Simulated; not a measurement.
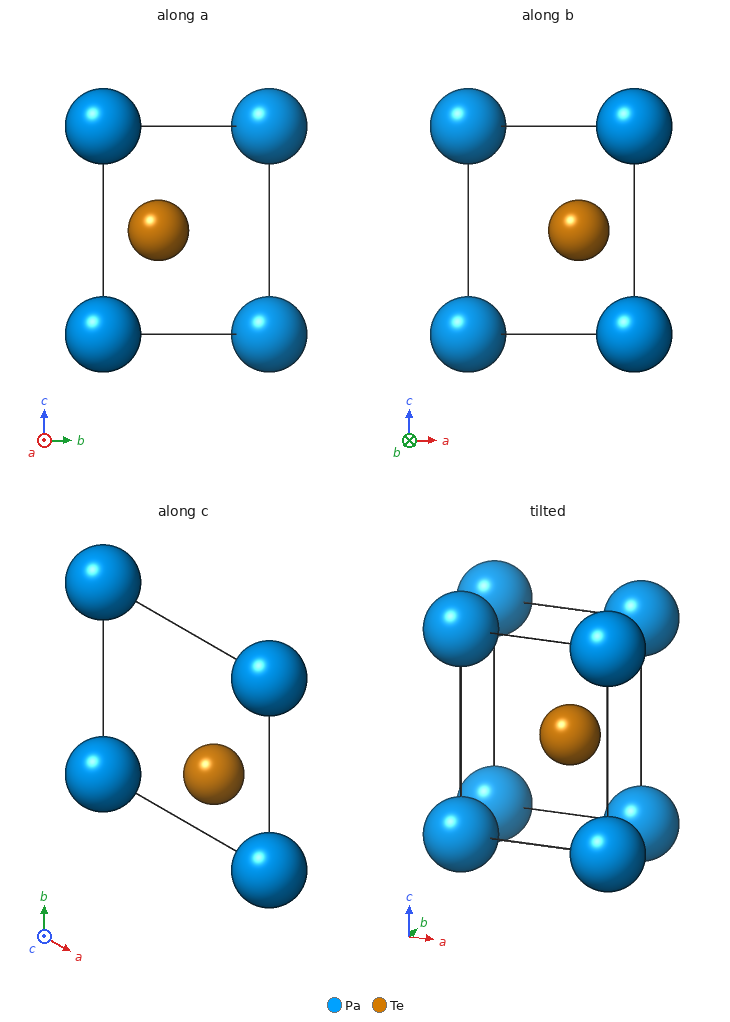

This spheres-only model is shown along the a axis, along the b axis, along the c axis and slightly off an axis. The frame is the conventional unit cell; atoms at its boundary are shown with their periodic copies.

Lattice parameters: a = 4.044 Å, b = 4.044 Å, c = 4.387 Å, α = 90.00°, β = 90.00°, γ = 120.00°. Put a along x and b in the xy plane.

Question: Set out the cell and atoms as a POSCAR file.

Answer:
```
Pa Te
1.0
     4.044    0.000    0.000
    -2.022    3.502    0.000
     0.000    0.000    4.387
Pa Te
1 1
Direct
  0.0000 0.0000 0.0000
  0.6667 0.3333 0.5000
```

The model was built from a structure type filled with these elements by a generator (whether the compound takes this form wasn't checked). It was relaxed with the program, DFT PBEsol, scalar-relativistic, plane waves, PAW under a constraint or pressure on the cell, so some stress remains.

At this level of theory the cell isn't at rest (stretched, at -8 GPa), so its distances can differ from those at equilibrium, the more so the softer the solid.

Run time: the PBEsol fixed-volume relaxation behind this (2 atoms in its input) took 7.2 s of wall time on 4 threads of Arm Neoverse V1, with a peak memory of 0.44 GiB. The host was shared, and the program was a development build.
